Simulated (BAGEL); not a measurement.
# B2P2H6 (SMILES PBBP) at HF/6-31G(d) (density fitting with qzvpp-jkfit, spherical functions)

What is the vertical singlet–triplet gap of B2P2H6 at HF/6-31G* (density fitting with qzvpp-jkfit, spherical functions)? 

Program for the calculation: BAGEL 1.2.2.

3 further runs of the same task are left out: 1 that didn't finish, 2 set aside as unsound or not needed.

## (1) The system as given

The species is B2P2H6 (10 atoms), meant as a singlet with charge 0. As SMILES, `PBBP`. Geometry: relaxed at GFN2-xTB. This is one conformer, not always the lowest.

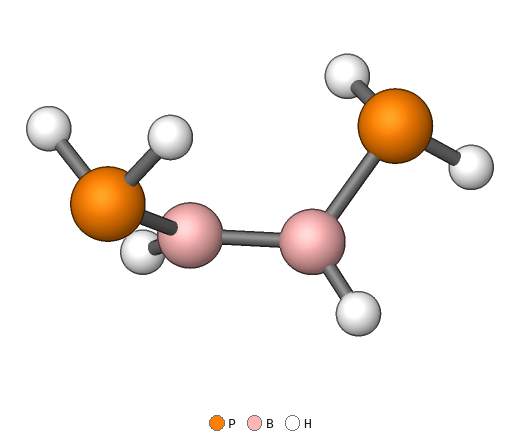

The structure, seen from a chosen angle (phosphorus orange, boron pink, hydrogen white).

## (2) A single-point energy at HF/6-31G(d) (density fitting with qzvpp-jkfit, spherical functions)

File calc.json:

```json
{ "bagel" : [

{
  "title" : "molecule",
  "basis" : "6-31gs.json",
  "df_basis" : "qzvpp-jkfit",
  "angstrom" : true,
  "geometry" : [
    { "atom" : "P", "xyz" : [      -1.261980,       0.988240,      -1.277450 ] },
    { "atom" : "B", "xyz" : [      -0.115570,      -0.469080,      -0.925030 ] },
    { "atom" : "B", "xyz" : [       0.371310,      -0.823790,       0.573930 ] },
    { "atom" : "P", "xyz" : [       1.901060,      -0.021860,       1.334760 ] },
    { "atom" : "H", "xyz" : [      -2.117750,       0.383900,      -2.180530 ] },
    { "atom" : "H", "xyz" : [      -2.141740,       0.910320,      -0.209490 ] },
    { "atom" : "H", "xyz" : [       0.290970,      -0.970700,      -1.907940 ] },
    { "atom" : "H", "xyz" : [      -0.132160,      -1.612100,       1.286970 ] },
    { "atom" : "H", "xyz" : [       1.354580,       0.375870,       2.543850 ] },
    { "atom" : "H", "xyz" : [       1.851280,       1.239210,       0.760930 ] }
  ]
},

{
  "title" : "hf"
},

{
  "title" : "print",
  "file" : "orbitals.molden",
  "orbitals" : true
}

]}
```

The basis set 6-31G* is read from a file made from the Basis Set Exchange's data (not shown).

Started as:

```
$ BAGEL_NUM_THREADS=1 BAGEL calc.json > calc.out
```

What it wrote:

```text
* using 1 threads per process

  ===============================================================
  ===============================================================

  *** Geometry ***

  { "atom" : "P", "xyz" : [     -2.384797,      1.867503,     -2.414031 ] },
  { "atom" : "B", "xyz" : [     -0.218396,     -0.886433,     -1.748053 ] },
  { "atom" : "B", "xyz" : [      0.701674,     -1.556737,      1.084571 ] },
  { "atom" : "P", "xyz" : [      3.592483,     -0.041309,      2.522331 ] },
  { "atom" : "H", "xyz" : [     -4.001968,      0.725466,     -4.120605 ] },
  { "atom" : "H", "xyz" : [     -4.047302,      1.720255,     -0.395879 ] },
  { "atom" : "H", "xyz" : [      0.549854,     -1.834357,     -3.605484 ] },
  { "atom" : "H", "xyz" : [     -0.249746,     -3.046427,      2.432021 ] },
  { "atom" : "H", "xyz" : [      2.559785,      0.710291,      4.807180 ] },
  { "atom" : "H", "xyz" : [      3.498412,      2.341768,      1.437949 ] },

  Number of auxiliary basis functions:      514

  Since a DF basis is specified, we compute 2- and 3-index integrals:
    o Being stored without compression. Storage requirement is 0.024 GB

  Number of basis functions:       76
  Number of electrons      :       46

    * METHOD: MOLECULE                             0.26

  *** RHF ***

  === Nuclear Repulsion ===
   160.9129111331

      * DIIS with orbital gradients will be used.

  === RHF iteration (6-31gs.json) ===
      0       -734.16143016          0.01126127           0.07
      1       -734.24170483          0.00368902           0.07
      2       -734.25137662          0.00145968           0.07
      3       -734.25306453          0.00027638           0.07
      4       -734.25317956          0.00009719           0.07
      5       -734.25319539          0.00003348           0.07
      6       -734.25319702          0.00001311           0.07
      7       -734.25319729          0.00000386           0.07
      8       -734.25319732          0.00000109           0.07
      9       -734.25319732          0.00000034           0.07
     10       -734.25319732          0.00000012           0.07
     11       -734.25319732          0.00000004           0.07
     12       -734.25319732          0.00000001           0.07
     13       -734.25319732          0.00000001           0.07
    * SCF iteration converged.

    * Permanent dipole moment:
           (    0.434549,     0.196697,    -0.065806) a.u.

    * METHOD: HF                                   1.19

    * METHOD: PRINT                                0.01

  ===============================================================
```

Run time: 1.6 s. Hardware: 1 thread of Arm Neoverse V2, shared host; peak memory 0.12 GiB.

## (3) The triplet, same level

File input.json:

```json
{ "bagel": [

{
  "title": "molecule",
  "basis": "6-31gs.json",
  "df_basis": "qzvpp-jkfit",
  "angstrom": true,
  "geometry": [
    { "atom": "P", "xyz": [   -1.261980,    0.988240,   -1.277450 ] },
    { "atom": "B", "xyz": [   -0.115570,   -0.469080,   -0.925030 ] },
    { "atom": "B", "xyz": [    0.371310,   -0.823790,    0.573930 ] },
    { "atom": "P", "xyz": [    1.901060,   -0.021860,    1.334760 ] },
    { "atom": "H", "xyz": [   -2.117750,    0.383900,   -2.180530 ] },
    { "atom": "H", "xyz": [   -2.141740,    0.910320,   -0.209490 ] },
    { "atom": "H", "xyz": [    0.290970,   -0.970700,   -1.907940 ] },
    { "atom": "H", "xyz": [   -0.132160,   -1.612100,    1.286970 ] },
    { "atom": "H", "xyz": [    1.354580,    0.375870,    2.543850 ] },
    { "atom": "H", "xyz": [    1.851280,    1.239210,    0.760930 ] }
  ]
},
{
  "title": "uhf",
  "nopen": 2
},
{
  "title": "print",
  "file": "orbitals.molden",
  "orbitals": true
}

]}
```

The basis set 6-31G* is read from a file made from the Basis Set Exchange's data (not shown).

Started as:

```
$ BAGEL_NUM_THREADS=1 BAGEL input.json > input.out
```

What it wrote:

```text
* using 1 threads per process

  ===============================================================
  ===============================================================

  *** Geometry ***

  { "atom" : "P", "xyz" : [     -2.384797,      1.867503,     -2.414031 ] },
  { "atom" : "B", "xyz" : [     -0.218396,     -0.886433,     -1.748053 ] },
  { "atom" : "B", "xyz" : [      0.701674,     -1.556737,      1.084571 ] },
  { "atom" : "P", "xyz" : [      3.592483,     -0.041309,      2.522331 ] },
  { "atom" : "H", "xyz" : [     -4.001968,      0.725466,     -4.120605 ] },
  { "atom" : "H", "xyz" : [     -4.047302,      1.720255,     -0.395879 ] },
  { "atom" : "H", "xyz" : [      0.549854,     -1.834357,     -3.605484 ] },
  { "atom" : "H", "xyz" : [     -0.249746,     -3.046427,      2.432021 ] },
  { "atom" : "H", "xyz" : [      2.559785,      0.710291,      4.807180 ] },
  { "atom" : "H", "xyz" : [      3.498412,      2.341768,      1.437949 ] },

  Number of auxiliary basis functions:      514

  Since a DF basis is specified, we compute 2- and 3-index integrals:
    o Being stored without compression. Storage requirement is 0.024 GB

  Number of basis functions:       76
  Number of electrons      :       46

    * METHOD: MOLECULE                             0.26

  *** Open-shell HF ***

  === Nuclear Repulsion ===
   160.9129111331

      * DIIS with orbital gradients will be used.

  === UHF iteration (6-31gs.json) ===
      0       -733.96985990          0.02420143           0.14
      1       -734.06209045          0.01002355           0.14
      2       -734.08093704          0.00525987           0.14
      3       -734.08783289          0.00189748           0.14
      4       -734.09363130          0.00163080           0.14
      5       -734.09733741          0.00161616           0.14
      6       -734.10020205          0.00158101           0.14
      7       -734.10472501          0.00150218           0.14
      8       -734.11238070          0.00121323           0.14
      9       -734.11557701          0.00063578           0.14
     10       -734.11582763          0.00051449           0.14
     11       -734.11635806          0.00027729           0.14
     12       -734.11646596          0.00022280           0.14
     13       -734.11656079          0.00009121           0.14
     14       -734.11658896          0.00004863           0.14
     15       -734.11659522          0.00002461           0.14
     16       -734.11659651          0.00000970           0.14
     17       -734.11659669          0.00000368           0.14
     18       -734.11659673          0.00000192           0.14
     19       -734.11659675          0.00000091           0.14
     20       -734.11659675          0.00000048           0.14
     21       -734.11659676          0.00000027           0.14
     22       -734.11659676          0.00000015           0.14
     23       -734.11659676          0.00000010           0.14
     24       -734.11659676          0.00000005           0.14
     25       -734.11659676          0.00000003           0.14
     26       -734.11659676          0.00000002           0.14
     27       -734.11659676          0.00000001           0.14
     28       -734.11659676          0.00000001           0.15
    * SCF iteration converged.

    * S^2 (UHF) is 2.0256

    * Permanent dipole moment:
           (   -1.235792,    -0.271769,    -0.916325) a.u.

    * METHOD: UHF                                  4.31

    * METHOD: PRINT                                0.01

  ===============================================================
```

Run time: 4.8 s. Hardware: 1 thread of Arm Neoverse V2, shared host; peak memory 0.12 GiB.

## (4) Results

At HF/6-31G* (density fitting with qzvpp-jkfit, spherical functions):

```
                                        quantity          value
                           singlet: total energy  -734.25320 Eh
                          singlet: dipole moment         1.22 D
                            singlet: HOMO energy       -9.74 eV
                            singlet: LUMO energy        2.20 eV
                          singlet: HOMO–LUMO gap       11.94 eV
                           triplet: total energy  -734.11660 Eh
                          triplet: dipole moment         3.97 D
                                   triplet: ⟨S²⟩          2.026
vertical energy of the triplet above the singlet       3.717 eV
```

**Reading.** At this shape the triplet lies 3.72 eV (86 kcal/mol) above the singlet.
